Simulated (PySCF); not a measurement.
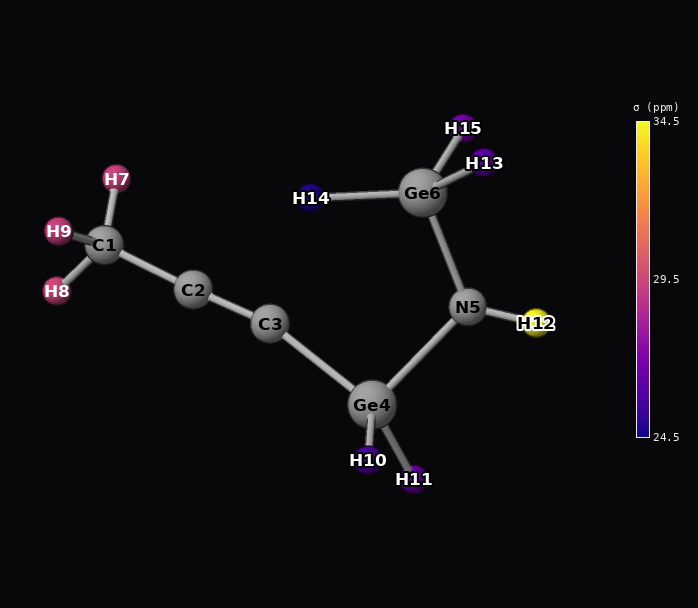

Atoms are coloured by their isotropic NMR shieldings (H only, the others grey). Geometry: a frame of a GFN2-xTB molecular-dynamics simulation, not a minimum. Method: GIAO PBE0/pcSseg-1 NMR shielding, non-relativistic, gas phase (PySCF 2.14.0).

List the isotropic NMR shieldings of the H atoms.

```json
{"atom": "H7", "σ (ppm)": "29.31"}
{"atom": "H8", "σ (ppm)": "29.53"}
{"atom": "H9", "σ (ppm)": "29.26"}
{"atom": "H10", "σ (ppm)": "25.88"}
{"atom": "H11", "σ (ppm)": "26.51"}
{"atom": "H12", "σ (ppm)": "34.24"}
{"atom": "H13", "σ (ppm)": "26.17"}
{"atom": "H14", "σ (ppm)": "24.80"}
{"atom": "H15", "σ (ppm)": "26.87"}
```

Timing: the PBE0/pcSseg-1 NMR shielding run behind this (15 atoms in its input) took 74 s (wall time) on one thread (processor not recorded).
